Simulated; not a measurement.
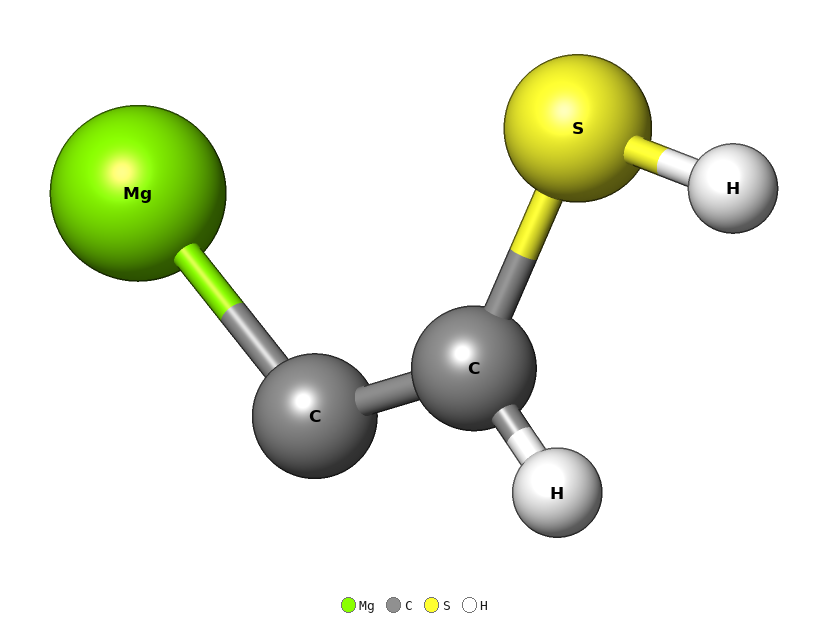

Ball-and-stick drawing of a structure. Every bond is drawn as one stick, whatever its order.

The computed structure is the end point of a PBE0-D4/def2-TZVP optimisation. No frequency run is at hand to confirm it as a minimum.

Give the formula.

C₂H₂MgS, 6 atoms: 2 carbon, 2 hydrogen, 1 magnesium and 1 sulfur.

How many atoms are distinct by symmetry?

6: 1 Mg, 1 C, 1 C, 1 S, 1 H, 1 H.

The parts below concern this one geometry. Atoms keep their numbers from picture to picture.

Dipole moment

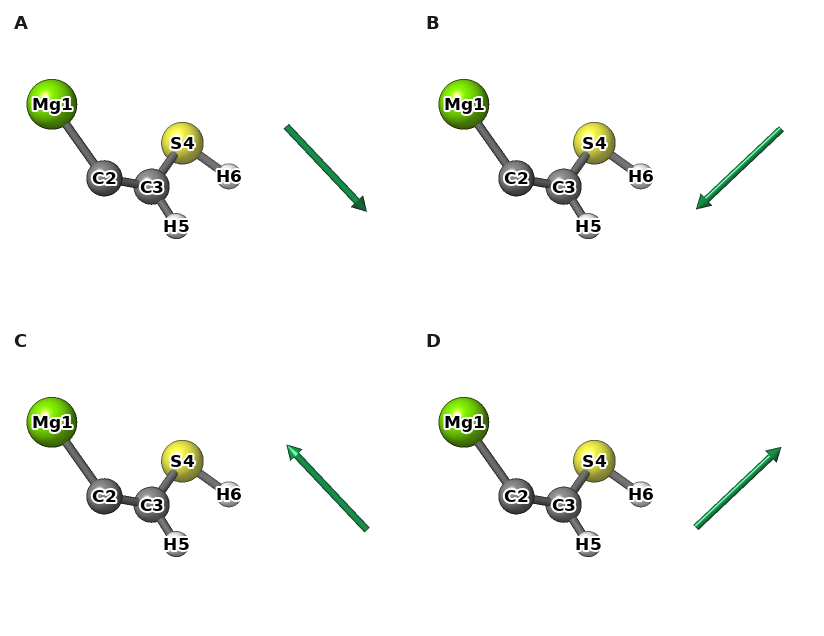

The same molecule four times, each with an arrow. No frequency run is at hand to confirm it as a minimum. Level of theory: RKS PBE0-D4/def2-TZVP.

Which arrow points along the dipole moment, from the negative to the positive end?

C. The dipole moment is 1.37 D; it points from the side of H5, H6 to the side of Mg1 (the outermost atoms at the two ends).

Electronic properties

No frequency run is at hand to confirm it as a minimum. Properties computed with RKS PBE0-D4/def2-TZVPP.

Predict the main results.

- HOMO energy (Kohn–Sham orbital): −5.20 eV
- LUMO energy (Kohn–Sham orbital): −2.77 eV
- HOMO–LUMO gap: 2.42 eV

Charges

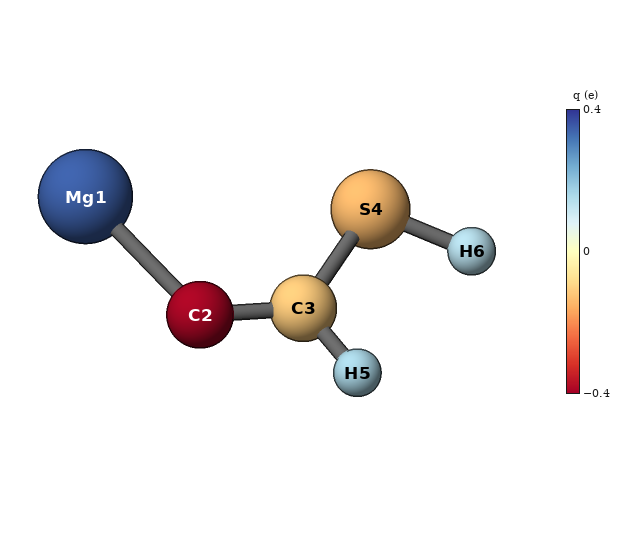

Atoms are coloured by their Mulliken charges. No frequency run is at hand to confirm it as a minimum. Level of theory: RKS PBE0-D4/def2-TZVP.

Which atom carries the highest charge (most positive or least negative)?

Mg1 (0.34 e).

And the lowest?

C2 (−0.39 e).

Give the Mulliken charges atom by atom.

| atom | value (e) |
| --- | --- |
| Mg1 | 0.34 |
| C2 | −0.39 |
| C3 | −0.11 |
| S4 | −0.14 |
| H5 | 0.15 |
| H6 | 0.14 |

Mulliken values depend strongly on the basis set and can even reverse the polarity of a bond.

Wall times with 6 atoms in the input: PBE0-D4/def2-TZVPP, 2.6 s; PBE0-D4/def2-TZVP, 49 s. They ran on 2 threads of Arm Neoverse V2. Launch command: `dft run in.yaml --threads 2 --pin off --events-out ev --progress --plain --max-ram 4352MiB`. The times give a sense of scale, and aren't a controlled comparison. The hosts were shared with other jobs. The program was a development build.
